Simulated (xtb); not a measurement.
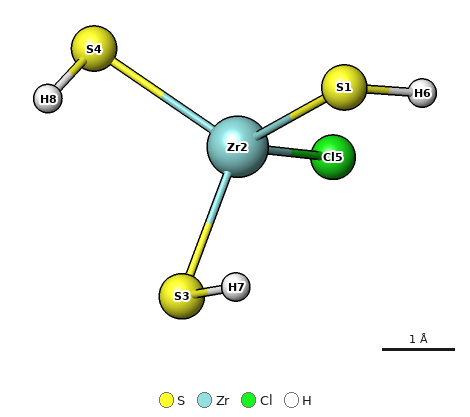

*The input geometry (ball-and-stick view, seen at a tilt; atoms are numbered from 1 in the order of the input). Sticks mark near contacts.*

Bond lengths as drawn: Cl–Zr 2.27 Å, H–S 1.34 Å and S–Zr 2.45 Å.

# Run report: ZrH$_{3}$S$_{3}$Cl, energy and gradient calculation

The run: energy and gradient calculation of ZrH$_{3}$S$_{3}$Cl, SMILES [SH][Zr]([SH])([SH])[Cl]. Method and program: GFN1-xTB (xtb 6.7.1).

The geometry comes from this level: GFN2-xTB.

### What the program printed
```
* xtb version 6.7.1
   ID    Z sym.   atoms
    1   16 S      1, 3, 4
    2   40 Zr     2
    3   17 Cl     5
    4    1 H      6-8

           -------------------------------------------------
          |                Calculation Setup                |
           -------------------------------------------------

          program call               : xtb mol.xyz --gfn 1 --grad
          coordinate file            : mol.xyz
          omp threads                :                     1

           -------------------------------------------------
          |                 G F N 1 - x T B                 |
           -------------------------------------------------

      * Hamiltonian:
        H0-scaling (s, p, d)           1.850000    2.250000    2.000000
        zeta-weighting                 0.000000
      * Dispersion:
        s8                             2.400000
        a1                             0.630000
        a2                             5.000000
        s9                             0.000000
      * Repulsion:
        kExp                           1.500000
        rExp                           1.000000
      * Coulomb:
        alpha                          2.000000
        third order                    atomic
        anisotropic                    false
      * Halogen bond correction:
        rad-scale                      1.300000
        damping                        0.440000

          ...................................................
          :                      SETUP                      :
          :.................................................:
          :  # basis functions                  56          :
          :  # atomic orbitals                  51          :
          :  # shells                           21          :
          :  # electrons                        32          :
          :  # halogen bonds                     3          :
          :  max. iterations                   250          :
          :  Hamiltonian                  GFN1-xTB          :
          :  restarted?                      false          :
          :  GBSA solvation                  false          :
          :  PC potential                    false          :
          :  electronic temp.          300.0000000     K    :
          :  accuracy                    1.0000000          :
          :  -> integral cutoff          0.2500000E+02      :
          :  -> integral neglect         0.1000000E-07      :
          :  -> SCF convergence          0.1000000E-05 Eh   :
          :  -> wf. convergence          0.2000000E-04 e    :
          :  Broyden damping             0.4000000          :
          :  net charge                          0          :
          :  unpaired electrons                  0          :
          ...................................................

 iter      E             dE          RMSdq      gap      omega  full diag
   1    -18.5708219 -0.185708E+02  0.612E+00    1.73       0.0  T
   2    -18.5705241  0.297803E-03  0.415E+00    2.24       1.0  T
   3    -18.4944475  0.760766E-01  0.386E+00    1.23       1.0  T
   4    -18.5766330 -0.821855E-01  0.560E-01    2.07       1.0  T
   5    -18.5784189 -0.178589E-02  0.383E-02    1.93       1.0  T
   6    -18.5784260 -0.704864E-05  0.176E-02    1.94       2.0  T
   7    -18.5784277 -0.171945E-05  0.671E-03    1.94       5.3  T
   8    -18.5784279 -0.143970E-06  0.371E-03    1.94       9.5  T
   9    -18.5784279 -0.687356E-07  0.382E-04    1.94      92.6  T
  10    -18.5784279 -0.494250E-09  0.123E-04    1.94     288.3  T
  11    -18.5784279 -0.155254E-10  0.891E-05    1.94     396.9  T

   *** convergence criteria satisfied after 11 iterations ***

         #    Occupation            Energy/Eh            Energy/eV
      -------------------------------------------------------------
         1        2.0000           -0.9398141             -25.5736
       ...           ...                  ...                  ...
        10        2.0000           -0.4944379             -13.4543
        11        2.0000           -0.4539713             -12.3532
        12        2.0000           -0.4327851             -11.7767
        13        2.0000           -0.4285520             -11.6615
        14        2.0000           -0.4205210             -11.4430
        15        2.0000           -0.4163846             -11.3304
        16        2.0000           -0.4136610             -11.2563 (HOMO)
        17                         -0.3423813              -9.3167 (LUMO)
        18                         -0.3376935              -9.1891
        19                         -0.3191110              -8.6835
        20                         -0.3119293              -8.4880
        21                         -0.3063893              -8.3373
       ...                                ...                  ...
        51                          0.8413173              22.8934
      -------------------------------------------------------------
                  HL-Gap            0.0712797 Eh            1.9396 eV
             Fermi-level           -0.3780212 Eh          -10.2865 eV

 SCC (total)                   0 d,  0 h,  0 min,  0.054 sec
 SCC setup                      ...        0 min,  0.000 sec (  0.258%)
 Dispersion                     ...        0 min,  0.000 sec (  0.120%)
 classical contributions        ...        0 min,  0.000 sec (  0.055%)
 integral evaluation            ...        0 min,  0.009 sec ( 16.148%)
 iterations                     ...        0 min,  0.028 sec ( 52.638%)
 molecular gradient             ...        0 min,  0.016 sec ( 30.037%)
 printout                       ...        0 min,  0.000 sec (  0.701%)

         :::::::::::::::::::::::::::::::::::::::::::::::::::::
         ::                     SUMMARY                     ::
         :::::::::::::::::::::::::::::::::::::::::::::::::::::
         :: total energy             -18.508415948952 Eh    ::
         :: gradient norm              0.054826800423 Eh/a0 ::
         :: HOMO-LUMO gap              1.939619770245 eV    ::
         ::.................................................::
         :: SCC energy               -18.578427920902 Eh    ::
         :: -> electrostatic           0.070871218771 Eh    ::
         :: repulsion energy           0.074982241961 Eh    ::
         :: dispersion energy         -0.004970270011 Eh    ::
         :: halogen bond corr.         0.000000000000 Eh    ::
         :: add. restraining           0.000000000000 Eh    ::
         :: total charge               0.000000000000 e     ::
         :::::::::::::::::::::::::::::::::::::::::::::::::::::

           -------------------------------------------------
          |                Property Printout                |
           -------------------------------------------------

    * Orbital Energies and Occupations

         #    Occupation            Energy/Eh            Energy/eV
      -------------------------------------------------------------
         1        2.0000           -0.9398141             -25.5736
       ...           ...                  ...                  ...
         4        2.0000           -0.8646136             -23.5273
         5        2.0000           -0.5315495             -14.4642
         6        2.0000           -0.5287705             -14.3886
         7        2.0000           -0.5245180             -14.2729
         8        2.0000           -0.5100396             -13.8789
         9        2.0000           -0.4962857             -13.5046
        10        2.0000           -0.4944379             -13.4543
        11        2.0000           -0.4539713             -12.3532
        12        2.0000           -0.4327851             -11.7767
        13        2.0000           -0.4285520             -11.6615
        14        2.0000           -0.4205210             -11.4430
        15        2.0000           -0.4163846             -11.3304
        16        2.0000           -0.4136610             -11.2563 (HOMO)
        17                         -0.3423813              -9.3167 (LUMO)
        18                         -0.3376935              -9.1891
        19                         -0.3191110              -8.6835
        20                         -0.3119293              -8.4880
        21                         -0.3063893              -8.3373
        22                         -0.1467907              -3.9944
        23                         -0.1419285              -3.8621
        24                         -0.1372721              -3.7354
        25                         -0.0821476              -2.2354
        26                         -0.0797551              -2.1702
        27                         -0.0752825              -2.0485
       ...                                ...                  ...
        51                          0.8413173              22.8934
      -------------------------------------------------------------
                  HL-Gap            0.0712797 Eh            1.9396 eV
             Fermi-level           -0.3780212 Eh          -10.2865 eV

  Mulliken/CM5 charges         n(s)   n(p)   n(d)
     1S    -0.36891 -0.53458   1.808  4.568 -0.008
     2Zr    1.07440  1.48324   0.507  1.120  1.299
     3S    -0.36804 -0.53296   1.807  4.569 -0.008
     4S    -0.35801 -0.52383   1.806  4.560 -0.008
     5Cl   -0.42468 -0.53600   1.827  5.602 -0.004
     6H     0.15231  0.21874   0.848  0.000  0.000
     7H     0.14703  0.21335   0.853  0.000  0.000
     8H     0.14591  0.21204   0.854  0.000  0.000

Wiberg/Mayer (AO) data.
largest (>0.10) Wiberg bond orders for each atom

 ---------------------------------------------------------------------------
     #   Z sym  total        # sym  WBO       # sym  WBO       # sym  WBO
 ---------------------------------------------------------------------------
     1  16 S    2.207 --     2 Zr   1.207     6 H    0.928
     2  40 Zr   4.734 --     4 S    1.224     3 S    1.212     1 S    1.207
                             5 Cl   0.966
     3  16 S    2.205 --     2 Zr   1.212     7 H    0.926
     4  16 S    2.218 --     2 Zr   1.224     8 H    0.927
     5  17 Cl   1.026 --     2 Zr   0.966
     6   1 H    0.975 --     1 S    0.928
     7   1 H    0.981 --     3 S    0.926
     8   1 H    0.980 --     4 S    0.927
 ---------------------------------------------------------------------------

Topologies differ in total number of bonds
Writing topology from bond orders to xtbtopo.mol

 dipole moment from electron density (au)
     X       Y       Z
   0.3214   0.2809  -0.1206  total (Debye):    1.127

           -------------------------------------------------
          | TOTAL ENERGY              -18.508415948952 Eh   |
          | GRADIENT NORM               0.054826800423 Eh/α |
          | HOMO-LUMO GAP               1.939619770245 eV   |
           -------------------------------------------------

------------------------------------------------------------------------
------------------------------------------------------------------------
 total:
 *  cpu-time:     0 d,  0 h,  0 min,  0.053 sec
 * ratio c/w:     0.748 speedup
 SCF:
 *  cpu-time:     0 d,  0 h,  0 min,  0.036 sec
 * ratio c/w:     0.669 speedup
```

### Standard error
```
normal termination of xtb
```

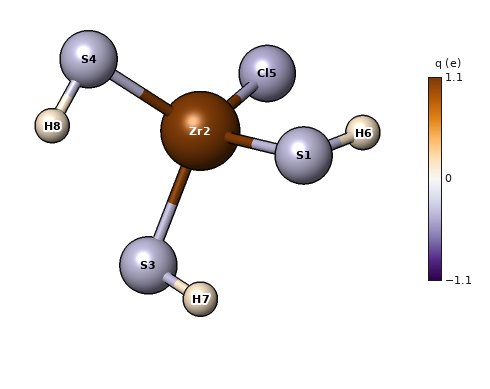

*Mulliken charges, as the colour of each atom (ball-and-stick view, seen on its broad side; atoms are numbered from 1 in the order of the input).*

By element: S −0.37 to −0.36, Zr +1.07, Cl −0.42 and H +0.15 e.

This output came from the following input.

### The input (mol.xyz)
```
8

S      0.13478     1.49816     1.47889
Zr    -0.43395    -0.39771     0.03266
S      0.37906     0.39513    -2.14058
S      1.00024    -2.31565     0.53299
Cl    -2.67740    -0.61892     0.28995
H     -1.14296     1.77290     1.77263
H      0.76800     1.58691    -1.66379
H      1.97223    -1.92084    -0.30275
```

### File .CHRG
```
0
```

### File .UHF
```
0
```

Run as:
```bash
xtb mol.xyz --gfn 1 --grad > xtb.out
```

### Key numbers

| quantity | value |
| --- | --- |
| outcome | converged |
| electrons treated | 32 |
| total energy | −18.508416 hartree |
| dispersion energy | −0.004970 hartree |
| basis functions | 56 |
| largest force | 1.959 eV/Å |
| HOMO | −11.26 eV |
| LUMO | −9.32 eV |
| dipole moment | 1.13 D |
| hardware | 1 thread of Intel Xeon @ 2.50GHz (Skylake/Cascade Lake), 192 GiB of memory available, shared host |
| peak memory | 0.072 GiB |
